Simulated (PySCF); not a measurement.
**C$_{2}$HF$_{2}$O$_{3}$S (charge −1): density, localisation and related maps**

Input

```
{"job": {"kind": "nmr", "xc": "CAM-B3LYP", "basis": "pcSseg-1", "every": 1, "pop": false}, "charge": -1, "multiplicity": 1}
O      2.579180     0.616949     0.903519
C      1.532973    -0.004281     0.635499
C      0.873095    -0.101855    -0.548608
F      1.248953     0.328427    -1.789579
F     -0.212456    -0.953144    -0.727598
S     -2.340395     0.026885    -0.468217
O     -2.841992    -0.697609     0.687218
O     -1.741708     1.305183    -0.161244
H      0.975725    -0.542007     1.438846
```

Run with:

```sh
OMP_NUM_THREADS=1 python ens_run.py task.json out
```

Geometry: GFN2-xTB, coordinate held; at this geometry the atoms fall into two loosely joined parts.

All numbers below come from CAM-B3LYP/pcSseg-1, SCF density, gas phase, non-relativistic (PySCF).

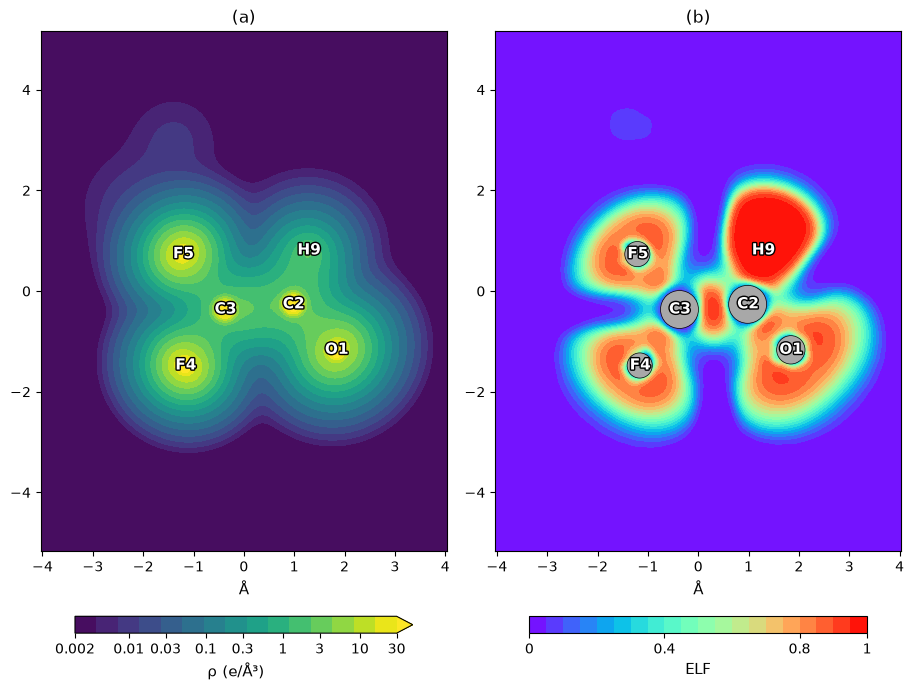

Figure 1. (a) electron density; (b) electron localisation function on the plane of atoms O1, C2 and H9. Grey discs cover the atomic cores in the ELF map.

### What do the fields say about this system?

The section cuts through O, C, F and H sites. C–O (1.25 Å): ρ at the midpoint is about 3 e/Å³; the ELF peaks at about 0.85 between the atoms, as expected for a polar covalent bond. C–C (1.36 Å): the density is about 2.2 e/Å³ at the midpoint; the ELF peaks at about 0.95 between the atoms, as expected for localised, covalent bonding. C–F (1.37 Å): ρ is about 2.1 e/Å³ halfway, with its minimum of 1.7 e/Å³ about 0.5 Å from C; the ELF peaks at about 0.85 between the atoms: a polar covalent bond. C–H (1.12 Å): ρ is about 1.9 e/Å³ halfway; the ELF climbs to about 1 towards the hydrogen, as it does in any bond to H; a covalent bond by its length. The ELF also peaks beside F4, O1 and F5, away from the bonds: lone-pair regions.

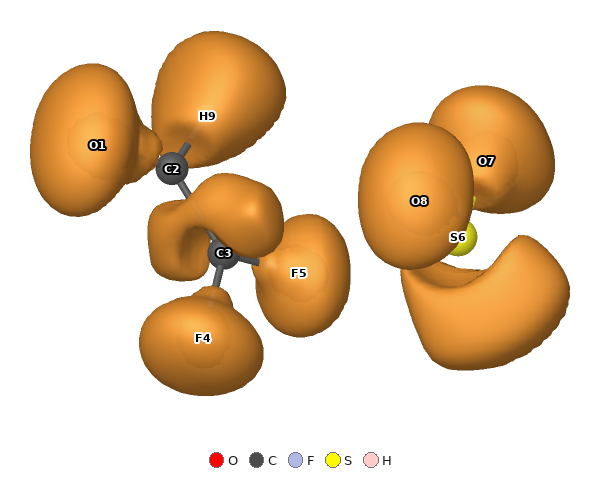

Figure 2. Isosurface of the electron localisation function at 0.75 (orange), seen at an oblique angle. Core shells and regions of very low density are left out.

### What do the ELF domains correspond to?

The surface consists of one region between bonded C–C atoms (shared pairs), one region around a hydrogen nucleus, two regions on F in which the atom's valence shell and bonds are merged, two regions on O in which the atom's valence shell and bonds are merged, one lobe on S, pointing away from the bonds (lone pairs, which may merge into one lobe) and one region wrapped around O (its lone pairs, merged into a ring or cap).

Run time: the CAM-B3LYP/pcSseg-1 NMR shielding run behind this (9 atoms in its input) took 21 s on one thread of Arm Neoverse V1, with a peak memory of 0.73 GiB. The host was shared with other jobs.
